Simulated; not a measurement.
Geometry relaxation of CF₂ (charge −1)

CF₂, charge −1, multiplicity 2, computed with r2SCAN/def2-SVP, UKS.

Figures and captions count atoms from 1; the log counts them from 0 in places.

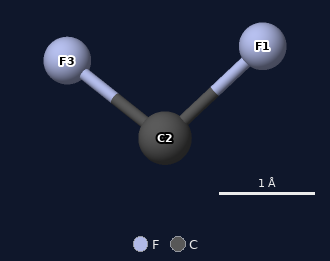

Figure 1. The structure as given in the input (ball-and-stick view, seen at a tilt; atoms are numbered from 1 in the order of the input). Bond lengths as drawn: C–F 1.42 Å.

**The input**
```yaml
crystal:
  periodic: [false, false, false]
  atoms:
    - {symbol: F, position_ang: [-1.222100, 0.038800, 0.331900]}
    - {symbol: C, position_ang: [-0.066700, -0.100500, -0.481500]}
    - {symbol: F, position_ang: [0.670200, -1.034400, 0.293700]}
basis:
  gaussian:
    orbitals: def2-SVP
total_charge: -1
magnetization:
  spin_polarized: true
  initial_magnetization: 1
hamiltonian:
  xc: r2scan
relax: {}
```

Run as:
```bash
dft run in.yaml --threads 1 --pin off --max-ram 3480MiB --events-out events.jsonl --progress --plain --runs-dir runs
```

**The program's output**
```
The last accepted step is kept in runs//last_step.txt (removed where the run ends without a failure and the disk answers)
Functional definition: r2SCAN
  name "r2SCAN"
  parameter k0 = 0.174
  parameter k1 = 0.065
  parameter a1 = 4.9479
  exchange = r2scan_x(k0 = k0, k1 = k1, a1 = a1)
  correlation = r2scan_c
454 factors; their error is unknown
mean field evaluation 1: about -6456.4497 eV, gradient 3.0e1 eV
mean field evaluation 2: about -6452.4876 eV, gradient 4.7e1 eV
mean field evaluation 4: about -6459.7601 eV, gradient 7.6e-1 eV
mean field evaluation 8: about -6459.7350 eV, gradient 1.3e-2 eV
mean field evaluation 16: about -6459.7350 eV, gradient 1.0e-5 eV
mean field -6459.73502148 eV, -237.3908834739 hartree, gradient 1.0e-5 eV, S^2 0.756725; 0 other end points of the search recorded, 0 dependent functions left out
the calculation of the forces begins
reference -6459.73502538 eV, -237.3908836172 hartree; 13, 12 occupied and 29, 30 virtual orbitals, 454 factors
relax step   1: F+E_penalty+E_count = -6459.73502148 eV  Δ(F+E_penalty+E_count) = +0.000e0 eV  max|allowed force component| = 7.030e-1 eV/Å  Δτ_max = 0.0000 Å  (30 SCF iters, accepted)
these checks for a lower state are left out or cut short: starts, cluster_reference, orbital_swaps, neighbouring_geometries, increment
454 factors; their error is unknown
mean field -6459.74719817 eV, -237.3913309590 hartree, gradient 1.3e-5 eV, S^2 0.756820; 0 other end points of the search recorded, 0 dependent functions left out
the calculation of the forces begins
reference -6459.74720205 eV, -237.3913311016 hartree; 13, 12 occupied and 29, 30 virtual orbitals, 454 factors
relax step   2: F+E_penalty+E_count = -6459.74719817 eV  Δ(F+E_penalty+E_count) = -1.218e-2 eV  max|allowed force component| = 4.279e-1 eV/Å  Δτ_max = 0.0099 Å  (33 SCF iters, accepted)
these checks for a lower state are left out or cut short: starts, cluster_reference, orbital_swaps, neighbouring_geometries, increment
454 factors; their error is unknown
mean field evaluation 32: about -6459.7532 eV, gradient 1.7e-5 eV
mean field -6459.75317926 eV, -237.3915507598 hartree, gradient 1.7e-5 eV, S^2 0.756903; 0 other end points of the search recorded, 0 dependent functions left out
the calculation of the forces begins
reference -6459.75318312 eV, -237.3915509016 hartree; 13, 12 occupied and 29, 30 virtual orbitals, 454 factors
relax step   3: F+E_penalty+E_count = -6459.75317926 eV  Δ(F+E_penalty+E_count) = -5.981e-3 eV  max|allowed force component| = 2.355e-2 eV/Å  Δτ_max = 0.0096 Å  (32 SCF iters, accepted)
these checks for a lower state are left out or cut short: starts, cluster_reference, orbital_swaps, neighbouring_geometries, increment
454 factors; their error is unknown
mean field -6459.75321432 eV, -237.3915520483 hartree, gradient 8.8e-6 eV, S^2 0.756917; 0 other end points of the search recorded, 0 dependent functions left out
the calculation of the forces begins
reference -6459.75321818 eV, -237.3915521900 hartree; 13, 12 occupied and 29, 30 virtual orbitals, 454 factors
relax step   4: F+E_penalty+E_count = -6459.75321432 eV  Δ(F+E_penalty+E_count) = -3.506e-5 eV  max|allowed force component| = 5.026e-3 eV/Å  Δτ_max = 0.0017 Å  (27 SCF iters, accepted)
```

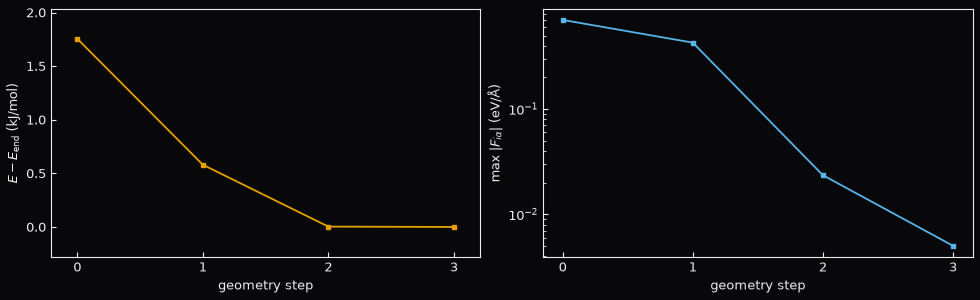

Figure 2. Progress of the relaxation, step by step (the first geometry is step 0 here and step 1 in the log).

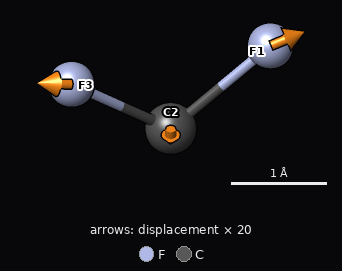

Figure 3. The starting structure with the displacements as orange arrows, magnified 20 times (ball-and-stick view, seen at a tilt). The two geometries are laid on each other by the best rigid fit. The largest moves after the best rigid fit, 0.021 Å, are those of F1 and F3. By element the largest moves are F 0.021 Å, C 0.012 Å. Distances before and after: C2–F3 1.420 → 1.447 Å. The energy falls by 1.76 kJ/mol in 3 geometry steps. Largest force component: 0.7 eV/Å at the start, 0.005 eV/Å at the end. (Atoms are counted from 1 in the order of the input.)

```
454 factors; their error is unknown
mean field -6459.75321432 eV, -237.3915520483 hartree, gradient 8.9e-6 eV, S^2 0.756917; 1 other end points of the search recorded, 0 dependent functions left out
the calculation of the forces begins
reference -6459.75321818 eV, -237.3915521900 hartree; 13, 12 occupied and 29, 30 virtual orbitals, 454 factors
Total energy: -6459.75321818 eV, -237.3915521900 hartree
Atom 0 at    -1.240809     0.046049     0.337425 Å, force     0.002184    -0.002880     0.002469 eV/Å
Atom 1 at    -0.063961    -0.095338    -0.491838 Å, force     0.001358     0.002494    -0.005026 eV/Å
Atom 2 at     0.686170    -1.046810     0.298512 Å, force    -0.003542     0.000386     0.002557 eV/Å
Dipole moment:    -0.101843    -0.193332     0.386535 e Å
```

**Trajectory as extended XYZ (Å, eV, eV/Å), 4 frames, from step=1 to step=4**
```
3
Properties=species:S:1:pos:R:3:forces:R:3 step=1 energy=-6459.73502
F    -1.2221    0.0388    0.3319   -0.5971   0.1101   0.3620
C    -0.0667   -0.1005   -0.4815    0.1858   0.3513  -0.7030
F     0.6702   -1.0344    0.2937    0.4112  -0.4614   0.3411
3
Properties=species:S:1:pos:R:3:forces:R:3 step=2 energy=-6459.74720
F    -1.2310    0.0428    0.3337   -0.3213   0.0432   0.2195
C    -0.0658   -0.0989   -0.4848    0.1131   0.2138  -0.4279
F     0.6782   -1.0400    0.2952    0.2082  -0.2569   0.2084
3
Properties=species:S:1:pos:R:3:forces:R:3 step=3 energy=-6459.75318
F    -1.2394    0.0451    0.3376   -0.0236   0.0125   0.0018
C    -0.0638   -0.0951   -0.4923    0.0008   0.0012  -0.0026
F     0.6847   -1.0461    0.2988    0.0228  -0.0137   0.0008
3
Properties=species:S:1:pos:R:3:forces:R:3 step=4 energy=-6459.75321
F    -1.2408    0.0460    0.3374    0.0022  -0.0029   0.0025
C    -0.0640   -0.0953   -0.4918    0.0014   0.0025  -0.0050
F     0.6862   -1.0468    0.2985   -0.0035   0.0004   0.0026
```

**Key numbers**

| quantity | value |
| --- | --- |
| outcome | converged |
| total energy | −237.391552 hartree |
| basis functions | 42 |
| largest force | 0.006 eV/Å |
| ⟨S²⟩ | 0.757 |
| SCF solution under orbital rotations | stable |
| hardware | 1 thread of Arm Neoverse V1, 24 GiB of memory available, shared host |
| wall time | 9.6 s |
| peak memory | 0.12 GiB |
